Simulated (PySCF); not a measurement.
**Two runs on C11H12Br2**

System: C11H12Br2.
Method of run A: GIAO PBE0/pcSseg-1 NMR shielding, non-relativistic, gas phase (PySCF 2.14.0).

The geometry comes from this level: PBE0-D3(BJ)/def2-SVP. Text and figures count atoms from 1; the logs count them from 0 in places.

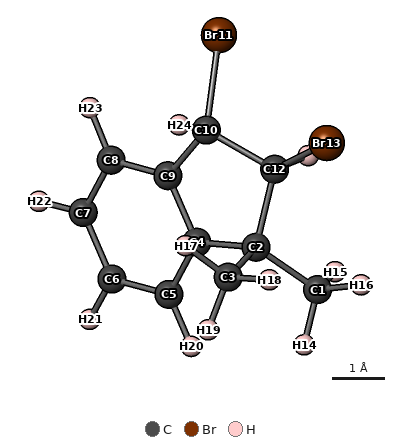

Figure 1. The structure (ball-and-stick view, seen at a tilt; atoms are numbered from 1 in the order of the input). Bond lengths as drawn: Br–C 1.94 to 1.95 Å, C–C 1.39 to 1.55 Å and C–H 1.09 to 1.10 Å.

The input, run A:
```
{"job": {"kind": "nmr", "xc": "PBE0", "basis": "pcSseg-1", "pop": false}, "charge": 0, "multiplicity": 1}
C     -1.214946     2.796550    -0.104785
C     -0.533885     1.628674     0.596171
C     -0.973218     1.555378     2.062404
C      0.984138     1.670706     0.536862
C      1.826934     2.763881     0.719393
C      3.207621     2.565011     0.683474
C      3.739232     1.290665     0.467845
C      2.897156     0.194745     0.282541
C      1.521398     0.396990     0.321086
C      0.407287    -0.599971     0.184525
Br     0.728766    -1.984902    -1.144566
C     -0.771382     0.300661    -0.169551
Br    -2.497659    -0.527257     0.117904
H     -1.042325     3.738161     0.438205
H     -0.839867     2.919097    -1.132028
H     -2.302374     2.630421    -0.148176
H     -0.538095     0.685280     2.576411
H     -2.068107     1.487922     2.141181
H     -0.637836     2.458543     2.593471
H      1.417302     3.763760     0.883573
H      3.880784     3.414890     0.819175
H      4.822631     1.154100     0.435719
H      3.301518    -0.801665     0.090023
H      0.229491    -1.154384     1.118008
H     -0.732596     0.510151    -1.247737
```

The first line tells a small driver script what to run in PySCF; the rest is the geometry in Å.

Hardware: 8 threads of Arm Neoverse V2, 24 GiB of memory available, shared host.

Output (run A):
```
coarse grid: 101312 points
cycle   1  E = -5572.9521283571  dE = -4.088e-01  |g| = 1.038e+00  |ddm| = 5.249e+00
cycle   2  E = -5572.9499319964  dE =  2.196e-03  |g| = 6.591e-01  |ddm| = 1.125e+00
cycle   3  E = -5573.0020544826  dE = -5.212e-02  |g| = 2.645e-01  |ddm| = 8.363e-01
cycle   4  E = -5573.0173038933  dE = -1.525e-02  |g| = 1.067e-01  |ddm| = 4.188e-01
cycle   5  E = -5573.0199032065  dE = -2.599e-03  |g| = 2.126e-02  |ddm| = 1.596e-01
cycle   6  E = -5573.0200200305  dE = -1.168e-04  |g| = 5.776e-03  |ddm| = 3.487e-02
cycle   7  E = -5573.0200275515  dE = -7.521e-06  |g| = 1.799e-03  |ddm| = 7.718e-03
final grid: 213904 points
cycle   8  E = -5573.0200227306  dE =  1.293e-06  |g| = 2.947e-03  |ddm| = 7.729e-03
cycle   9  E = -5573.0200179882  dE =  4.742e-06  |g| = 5.134e-03  |ddm| = 8.994e-03
cycle  10  E = -5573.0200250249  dE = -7.037e-06  |g| = 3.952e-04  |ddm| = 5.848e-03
cycle  11  E = -5573.0200250690  dE = -4.410e-08  |g| = 6.169e-05  |ddm| = 5.755e-04
cycle  12  E = -5573.0200250697  dE = -7.312e-10  |g| = 1.697e-05  |ddm| = 8.669e-05
converged SCF energy = -5573.0200250697

GIAO shielding tensors (ppm)
atom      isotropic    diamagn.    paramagn.     s11        s22        s33       span
  0 C      158.023     245.042     -87.018    137.225    151.288    185.557     48.332
  1 C      136.229     245.035    -108.806    121.419    132.495    154.774     33.354
  2 C      156.861     245.199     -88.338    141.888    152.176    176.519     34.631
  3 C       29.986     263.544    -233.558    -54.982     -5.010    149.949    204.931
  4 C       57.195     247.737    -190.542    -44.947     40.791    175.740    220.687
  5 C       49.597     254.365    -204.768    -59.033     33.693    174.130    233.164
  6 C       50.942     254.785    -203.844    -57.053     35.773    174.105    231.158
  7 C       52.291     246.771    -194.480    -48.643     31.087    174.428    223.070
  8 C       40.078     257.970    -217.892    -49.447     23.741    145.940    195.388
  9 C      115.041     240.079    -125.038     77.534    125.814    141.775     64.242
 10 Br    2153.076    3123.723    -970.647   1710.989   1739.050   3009.188   1298.198
 11 C      104.733     242.429    -137.695     61.533    117.132    135.535     74.002
 12 Br    2343.050    3122.694    -779.644   1951.167   2093.603   2984.382   1033.215
 13 H       29.759      30.455      -0.696     24.971     27.310     36.996     12.025
 14 H       30.357      30.083       0.275     26.747     27.491     36.834     10.087
 15 H       29.569      29.536       0.033     23.729     30.047     34.930     11.201
 16 H       30.413      29.438       0.976     26.182     29.553     35.506      9.324
 17 H       29.619      30.293      -0.674     23.744     29.989     35.123     11.379
 18 H       30.438      30.355       0.083     25.455     28.809     37.050     11.595
 19 H       23.970      32.358      -8.388     19.223     22.854     29.833     10.610
 20 H       23.804      27.060      -3.256     19.918     24.805     26.690      6.772
 21 H       23.775      27.648      -3.872     19.839     24.834     26.653      6.814
 22 H       23.565      31.557      -7.992     18.269     22.252     30.175     11.906
 23 H       26.153      29.303      -3.150     22.309     26.689     29.460      7.151
 24 H       27.346      31.205      -3.859     25.731     27.389     28.919      3.187
```

Run B used a changed input.

The two runs side by side:

| quantity | run A | run B |
| --- | --- | --- |
| outcome | converged | converged |
| total energy (hartree) | −5573.020025 | −5572.810391 |
| HOMO (eV) | −7.35 | −6.34 |
| LUMO (eV) | −0.95 | −1.82 |
| dipole moment (D) | 3.01 | 2.84 |
| shielding of C1 (ppm) | 158.0 | 152.9 |
| shielding of C2 (ppm) | 136.2 | 128.8 |
| shielding of C3 (ppm) | 156.9 | 152.0 |
| shielding of C10 (ppm) | 115.0 | 107.0 |
| shielding of Br11 (ppm) | 2153.1 | 2057.6 |
| shielding of C12 (ppm) | 104.7 | 96.8 |
| shielding of Br13 (ppm) | 2343.1 | 2256.9 |
| SCF iterations | 12 | 14 |
| basis functions | 329 | 329 |
| wall time (shared host) | 2.4 min | 77 s |

Which change of the input explains these differences?

The change (lines with − go, lines with + come):
```diff
-"xc": "PBE0"
+"xc": "PBE"
```

The total energies belong to different methods, so their difference says nothing on which is more stable or more accurate. The HOMO goes from −7.35 to −6.34 eV. The LUMO goes from −0.95 to −1.82 eV. The dipole moment goes from 3.01 to 2.84 D. Of all shieldings, the largest change is that of Br11, by −95.4 ppm. The functional changes from PBE0 to PBE. Exact exchange removes part of the self-interaction error of semilocal functionals, which pushes filled and empty levels apart. The SCF takes 14 iterations against 12. On the same kind of shared host run B took about 0.53 times as long.

Output (run B):
```
coarse grid: 101312 points
cycle   1  E = -5572.6764554595  dE = -8.754e-01  |g| = 1.314e+00  |ddm| = 5.369e+00
cycle   2  E = -5572.5439883712  dE =  1.325e-01  |g| = 1.179e+00  |ddm| = 1.782e+00
cycle   3  E = -5572.7604762072  dE = -2.165e-01  |g| = 4.218e-01  |ddm| = 1.832e+00
cycle   4  E = -5572.8017111184  dE = -4.123e-02  |g| = 1.779e-01  |ddm| = 8.671e-01
cycle   5  E = -5572.8094493127  dE = -7.738e-03  |g| = 6.059e-02  |ddm| = 2.800e-01
cycle   6  E = -5572.8103011858  dE = -8.519e-04  |g| = 2.060e-02  |ddm| = 7.913e-02
cycle   7  E = -5572.8104129584  dE = -1.118e-04  |g| = 4.403e-03  |ddm| = 2.426e-02
cycle   8  E = -5572.8104160892  dE = -3.131e-06  |g| = 2.754e-03  |ddm| = 8.310e-03
final grid: 213904 points
cycle   9  E = -5572.8103755421  dE =  1.258e-05  |g| = 7.161e-03  |ddm| = 1.378e-02
cycle  10  E = -5572.8102755706  dE =  9.997e-05  |g| = 1.976e-02  |ddm| = 3.112e-02
cycle  11  E = -5572.8103902041  dE = -1.146e-04  |g| = 1.150e-03  |ddm| = 2.326e-02
cycle  12  E = -5572.8103905246  dE = -3.205e-07  |g| = 2.155e-04  |ddm| = 1.354e-03
cycle  13  E = -5572.8103905368  dE = -1.223e-08  |g| = 5.008e-05  |ddm| = 3.067e-04
cycle  14  E = -5572.8103905375  dE = -6.403e-10  |g| = 1.437e-05  |ddm| = 7.678e-05
converged SCF energy = -5572.8103905375

GIAO shielding tensors (ppm)
atom      isotropic    diamagn.    paramagn.     s11        s22        s33       span
  0 C      152.897     245.282     -92.384    131.007    145.643    182.042     51.035
  1 C      128.823     246.526    -117.702    114.221    124.843    147.406     33.185
  2 C      152.019     245.383     -93.365    136.342    147.193    172.522     36.180
  3 C       27.479     262.224    -234.745    -52.597     -8.052    143.086    195.683
  4 C       55.393     246.860    -191.466    -42.861     39.220    169.821    212.682
  5 C       47.822     253.099    -205.276    -57.010     32.518    167.960    224.970
  6 C       48.793     253.694    -204.901    -55.663     34.188    167.853    223.516
  7 C       50.573     246.629    -196.056    -46.285     29.581    168.424    214.709
  8 C       37.162     257.349    -220.187    -47.111     18.962    139.635    186.746
  9 C      106.953     242.100    -135.147     67.955    117.819    135.086     67.131
 10 Br    2057.647    3123.760   -1066.113   1573.738   1606.347   2992.856   1419.117
 11 C       96.800     243.556    -146.755     52.423    108.869    129.109     76.686
 12 Br    2256.911    3122.721    -865.810   1826.638   1983.385   2960.709   1134.071
 13 H       29.714      30.166      -0.452     25.171     27.391     36.581     11.410
 14 H       30.307      30.400      -0.093     26.848     27.533     36.541      9.693
 15 H       29.500      29.591      -0.091     23.963     29.988     34.549     10.586
 16 H       30.316      29.890       0.426     26.227     29.448     35.273      9.046
 17 H       29.499      30.307      -0.808     23.817     29.996     34.683     10.866
 18 H       30.398      30.129       0.268     25.710     28.862     36.621     10.910
 19 H       24.030      32.440      -8.410     19.578     22.709     29.805     10.227
 20 H       23.857      26.980      -3.123     20.202     24.675     26.694      6.492
 21 H       23.814      27.646      -3.832     20.124     24.678     26.640      6.516
 22 H       23.640      32.011      -8.372     18.650     22.120     30.149     11.500
 23 H       25.960      29.828      -3.867     22.193     26.206     29.482      7.288
 24 H       27.171      31.768      -4.597     25.385     27.299     28.830      3.445
```

For both runs: Spin–orbit coupling is left out, which matters for the heavy atoms.
